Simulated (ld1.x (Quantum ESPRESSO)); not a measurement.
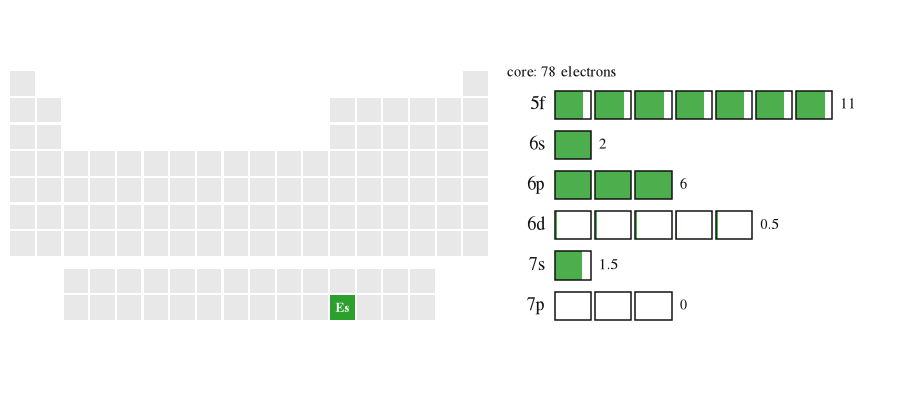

Figure 1. Left, the place of einsteinium in the periodic table; right, the valence shells of the reference configuration: a box for each of the 2l + 1 orbitals, shaded by the share of the shell that is filled, with the electron count at the right. The shells are those of the unaltered input.

# Pseudopotential generation for Es

Einsteinium (Es, Z = 99), core [Xe] 4f14 5d10, reference valence 5f11 6s2 6p6 6d0.5 7s1.5 7p0, valence charge 21. (This line and the method describe the unaltered input from which the odd one was made.) Computed at this level: TM semilocal potential, PBE, scalar-relativistic, made with ld1.x (Quantum ESPRESSO) 7.5.

## The input
```
 &input
   title='Es', zed=99., rel=1, dft='PBE', iswitch=3,
   config='[Rn] 5f11 6d0.5 7s1.5 7p0',
   nld=4, rlderiv=4.00, eminld=-6.0, emaxld=5.0, deld=0.02
 /
 &inputp
   pseudotype=1, tm=.true., lloc=1,
   nlcc=.true., rcore=1.00,
   file_pseudopw='Es.pp', file_wfcaegen='ae.wfc', file_wfcncgen='nc.wfc'
 /
4
6S  1  0   2.00   0.00  1.45  1.45  0.0
6D  3  2   0.50   0.00  3.70  3.70  0.0
5F  4  3  11.00   0.00  1.45  1.45  0.0
6P  2  1   6.00   0.00  2.25  2.25  0.0
 &test
   configts(1)='6s2 6p6 6d0.5 7s1.5 7p0'
 /
```

Hardware: 1 CPU thread, shared host.

Launched with:
```bash
ld1.x < Es.in > Es.out
```

## Log
```
     Program LD1 v.7.5
     --------------------------- All-electron run ----------------------------

     Es
     scalar relativistic calculation

     atomic number is 99.00
     dft =PBE   lsd =0 sic =0 latt =0  beta=0.20 tr2=1.0E-14
     Exchange-correlation= PBE
                           (   1   4   3   4   0   0   0)
     mesh =1297 r(mesh) =  99.97100 a.u. xmin = -7.00 dx = 0.01250
     1 Ry =  13.60569312 eV, c = 137.03599908

     n l     nl                  e(Ry)          e(Ha)          e(eV)
     1 0     1S 1( 2.00)    -10243.9436     -5121.9718   -139375.9532
     2 0     2S 1( 2.00)     -1971.1822      -985.5911    -26819.3006
     2 1     2P 1( 6.00)     -1587.6331      -793.8166    -21600.8491
     3 0     3S 1( 2.00)      -509.0113      -254.5057     -6925.4521
     3 1     3P 1( 6.00)      -404.4695      -202.2347     -5503.0875
     4 0     4S 1( 2.00)      -135.0126       -67.5063     -1836.9406
     4 1     4P 1( 6.00)      -101.0210       -50.5105     -1374.4608
     3 2     3D 1(10.00)      -324.7254      -162.3627     -4418.1139
     5 0     5S 1( 2.00)       -30.8443       -15.4221      -419.6578
     5 1     5P 1( 6.00)       -20.0000       -10.0000      -272.1137
     4 2     4D 1(10.00)       -70.6461       -35.3231      -961.1895
     6 0     6S 1( 2.00)        -4.2729        -2.1365       -58.1362
     5 2     5D 1(10.00)        -9.6628        -4.8314      -131.4686
     4 3     4F 1(14.00)       -39.7310       -19.8655      -540.5679
     6 1     6P 1( 6.00)        -1.8021        -0.9011       -24.5193
     5 3     5F 1(11.00)        -0.3320        -0.1660        -4.5175
     6 2     6D 1( 0.50)        -0.0507        -0.0254        -0.6905
     7 0     7S 1( 1.50)        -0.2989        -0.1495        -4.0671
     7 1     7P 1( 0.00)        -0.0701        -0.0350        -0.9534

     final scf error:  1.3E-15 reached in  34 iterations

     Etot =  -67661.925770 Ry,  -33830.962885 Ha, -920587.398137 eV

     Ekin =   82665.188253 Ry,   41332.594126 Ha, 1124717.183320 eV
     Encl = -174153.513605 Ry,  -87076.756802 Ha,-2369479.262396 eV
     Eh   =   24907.486417 Ry,   12453.743208 Ha,  338883.616649 eV
     Exc  =   -1081.086835 Ry,    -540.543417 Ha,  -14708.935711 eV

     normalization and overlap integrals

     s(1S/1S) =  1.000000  <r> =   0.0122  <r2> =    0.0002  r(max) =   0.0070
     s(2S/2S) =  1.000000  <r> =   0.0510  <r2> =    0.0031  r(max) =   0.0431
     s(2P/2P) =  1.000000  <r> =   0.0487  <r2> =    0.0029  r(max) =   0.0375
     s(3S/3S) =  1.000000  <r> =   0.1320  <r2> =    0.0200  r(max) =   0.1215
     s(3P/3P) =  1.000000  <r> =   0.1382  <r2> =    0.0222  r(max) =   0.1262
     s(4S/4S) =  1.000000  <r> =   0.2837  <r2> =    0.0908  r(max) =   0.2705
     s(4P/4P) =  1.000000  <r> =   0.3093  <r2> =    0.1086  r(max) =   0.2952
     s(3D/3D) =  1.000000  <r> =   0.1262  <r2> =    0.0186  r(max) =   0.1046
     s(5S/5S) =  1.000000  <r> =   0.5772  <r2> =    0.3723  r(max) =   0.5515
     s(5P/5P) =  1.000000  <r> =   0.6550  <r2> =    0.4814  r(max) =   0.6172
     s(4D/4D) =  1.000000  <r> =   0.3197  <r2> =    0.1175  r(max) =   0.2952
     s(6S/6S) =  1.000000  <r> =   1.2756  <r2> =    1.8206  r(max) =   1.1675
     s(5D/5D) =  1.000000  <r> =   0.7578  <r2> =    0.6522  r(max) =   0.6907
     s(4F/4F) =  1.000000  <r> =   0.3100  <r2> =    0.1117  r(max) =   0.2541
     s(6P/6P) =  1.000000  <r> =   1.6357  <r2> =    3.0292  r(max) =   1.4260
     s(5F/5F) =  1.000000  <r> =   1.1624  <r2> =    1.7115  r(max) =   0.8436
     s(6D/6D) =  1.000000  <r> =   4.2613  <r2> =   24.1345  r(max) =   2.4409
     s(7S/7S) =  1.000000  <r> =   3.9065  <r2> =   17.4413  r(max) =   3.2540
     s(7P/7P) =  1.000000  <r> =   6.5705  <r2> =   50.4894  r(max) =   5.1675

     ------------------------ End of All-electron run ------------------------

     --------------------- Generating NC pseudopotential ---------------------

      Generating local pot.: lloc=1, matching radius rcloc =   2.2500

      Computing core charge for nlcc:

       r > 1.00 : true rho core
       r < 1.00 : rho core = a sin(br)/r    a=  25.60  b=   2.69

      Integrated core pseudo-charge :  13.66

      Wfc   6S  rcut= 1.462  Using Troullier-Martins method

      Wfc   6D  rcut= 3.687  Using Troullier-Martins method

      Wfc   5F  rcut= 1.462  Using Troullier-Martins method

     ------------------- End of pseudopotential generation -------------------

     --------------------------- All-electron run ----------------------------

     Es
     scalar relativistic calculation

     atomic number is 99.00
     dft =PBE   lsd =0 sic =0 latt =0  beta=0.20 tr2=1.0E-14
     Exchange-correlation= PBE
                           (   1   4   3   4   0   0   0)
     mesh =1297 r(mesh) =  99.97100 a.u. xmin = -7.00 dx = 0.01250
     1 Ry =  13.60569312 eV, c = 137.03599908

     n l     nl                  e(Ry)          e(Ha)          e(eV)
     1 0     1S 1( 2.00)    -10243.9436     -5121.9718   -139375.9532
     2 0     2S 1( 2.00)     -1971.1822      -985.5911    -26819.3006
     2 1     2P 1( 6.00)     -1587.6331      -793.8166    -21600.8491
     3 0     3S 1( 2.00)      -509.0113      -254.5057     -6925.4521
     3 1     3P 1( 6.00)      -404.4695      -202.2347     -5503.0875
     4 0     4S 1( 2.00)      -135.0126       -67.5063     -1836.9406
     4 1     4P 1( 6.00)      -101.0210       -50.5105     -1374.4608
     3 2     3D 1(10.00)      -324.7254      -162.3627     -4418.1139
     5 0     5S 1( 2.00)       -30.8443       -15.4221      -419.6578
     5 1     5P 1( 6.00)       -20.0000       -10.0000      -272.1137
     4 2     4D 1(10.00)       -70.6461       -35.3231      -961.1895
     6 0     6S 1( 2.00)        -4.2729        -2.1365       -58.1362
     5 2     5D 1(10.00)        -9.6628        -4.8314      -131.4686
     4 3     4F 1(14.00)       -39.7310       -19.8655      -540.5679
     6 1     6P 1( 6.00)        -1.8021        -0.9011       -24.5193
     5 3     5F 1(11.00)        -0.3320        -0.1660        -4.5175
     6 2     6D 1( 0.50)        -0.0507        -0.0254        -0.6905
     7 0     7S 1( 1.50)        -0.2989        -0.1495        -4.0671
     7 1     7P 1( 0.00)        -0.0701        -0.0350        -0.9534

     final scf error:  1.3E-15 reached in  34 iterations

     Etot =  -67661.925770 Ry,  -33830.962885 Ha, -920587.398137 eV

     Ekin =   82665.188253 Ry,   41332.594126 Ha, 1124717.183320 eV
     Encl = -174153.513605 Ry,  -87076.756802 Ha,-2369479.262396 eV
     Eh   =   24907.486417 Ry,   12453.743208 Ha,  338883.616649 eV
     Exc  =   -1081.086835 Ry,    -540.543417 Ha,  -14708.935711 eV

     normalization and overlap integrals

     s(1S/1S) =  1.000000  <r> =   0.0122  <r2> =    0.0002  r(max) =   0.0070
     s(2S/2S) =  1.000000  <r> =   0.0510  <r2> =    0.0031  r(max) =   0.0431
     s(2P/2P) =  1.000000  <r> =   0.0487  <r2> =    0.0029  r(max) =   0.0375
     s(3S/3S) =  1.000000  <r> =   0.1320  <r2> =    0.0200  r(max) =   0.1215
     s(3P/3P) =  1.000000  <r> =   0.1382  <r2> =    0.0222  r(max) =   0.1262
     s(4S/4S) =  1.000000  <r> =   0.2837  <r2> =    0.0908  r(max) =   0.2705
     s(4P/4P) =  1.000000  <r> =   0.3093  <r2> =    0.1086  r(max) =   0.2952
     s(3D/3D) =  1.000000  <r> =   0.1262  <r2> =    0.0186  r(max) =   0.1046
     s(5S/5S) =  1.000000  <r> =   0.5772  <r2> =    0.3723  r(max) =   0.5515
     s(5P/5P) =  1.000000  <r> =   0.6550  <r2> =    0.4814  r(max) =   0.6172
     s(4D/4D) =  1.000000  <r> =   0.3197  <r2> =    0.1175  r(max) =   0.2952
     s(6S/6S) =  1.000000  <r> =   1.2756  <r2> =    1.8206  r(max) =   1.1675
     s(5D/5D) =  1.000000  <r> =   0.7578  <r2> =    0.6522  r(max) =   0.6907
     s(4F/4F) =  1.000000  <r> =   0.3100  <r2> =    0.1117  r(max) =   0.2541
     s(6P/6P) =  1.000000  <r> =   1.6357  <r2> =    3.0292  r(max) =   1.4260
     s(5F/5F) =  1.000000  <r> =   1.1624  <r2> =    1.7115  r(max) =   0.8436
     s(6D/6D) =  1.000000  <r> =   4.2613  <r2> =   24.1345  r(max) =   2.4409
     s(7S/7S) =  1.000000  <r> =   3.9065  <r2> =   17.4413  r(max) =   3.2540
     s(7P/7P) =  1.000000  <r> =   6.5705  <r2> =   50.4894  r(max) =   5.1675

     ------------------------ End of All-electron run ------------------------

     Computing logarithmic derivative in   3.99942

       Warning: n=3, l=1 expected 1 nodes, found 0
       Setting wfc to zero for this iteration
       (This warning will only be printed once per wavefunction)

     Computing logarithmic derivative in   3.99942
     Computing the partial wave expansion
     R is outside the sphere for l=    0 j= 0.00
       no projector for channel:   1
     R is outside the sphere for l=    2 j= 0.00
     R is outside the sphere for l=    3 j= 0.00

     ---------------------- Testing the pseudopotential ----------------------

     Es
     scalar relativistic calculation

     atomic number is 99.00   valence charge is 10.00
     dft =PBE   lsd =0 sic =0 latt =0  beta=0.20 tr2=1.0E-14
     mesh =1297 r(mesh) =  99.97100 xmin = -7.00 dx = 0.01250

     n l     nl             e AE (Ry)        e PS (Ry)    De AE-PS (Ry)
     1 0     6S   1( 2.00)       -4.27293       -4.27297        0.00003
     2 1     6P   1( 6.00)       -1.80214       -1.80214        0.00000
     3 2     6D   1( 0.50)       -0.05075       -0.05077        0.00002
     2 0     7S   1( 1.50)       -0.29893       -0.30532        0.00639  !
     3 1     7P   1( 0.00)       -0.07008       -0.07008        0.00000

     eps = 9.4E-15  iter = 22

     Etot =  -67661.925770 Ry,  -33830.962885 Ha, -920587.398137 eV
     Etotps =   -91.921695 Ry,     -45.960848 Ha,   -1250.658374 eV

     Ekin =      17.917409 Ry,       8.958704 Ha,     243.778765 eV
     Encl =    -117.538893 Ry,     -58.769447 Ha,   -1599.198109 eV
     Ehrt =      47.764491 Ry,      23.882246 Ha,     649.869010 eV
     Ecxc =     -37.371572 Ry,     -18.685786 Ha,    -508.466140 eV
     (Ecc =     -26.023428 Ry,     -13.011714 Ha,    -354.066781 eV)
     Epseu=      -2.693130 Ry,      -1.346565 Ha,     -36.641899 eV

     ---------------------- End of pseudopotential test ----------------------
```

## Outcome

```tsv
quantity	value
outcome	generated; ld1.x warns of wrong node counts
wall time	1.1 s
```

## What is odd here

This input holds a deliberate oddity: 5f left out of the test configuration. The program ran to the end. The all-electron atom is untouched: its total energy equals that from the unaltered input (−67661.9258 Ry). The pseudo-atom's total energy moves by +220 Ry, so the potential, or the configuration in which it is tested, is another one. The pseudo-atom misses the all-electron 7s level by 0.006 Ry, much as with the unaltered input. No test for ghost states or cutoffs was run on this potential, so its soundness isn't shown. ld1.x warns that it found 0 nodes in place of 1 for the p state with pseudo n = 3. It picks states by counting nodes, so it can end on another state than the one meant.
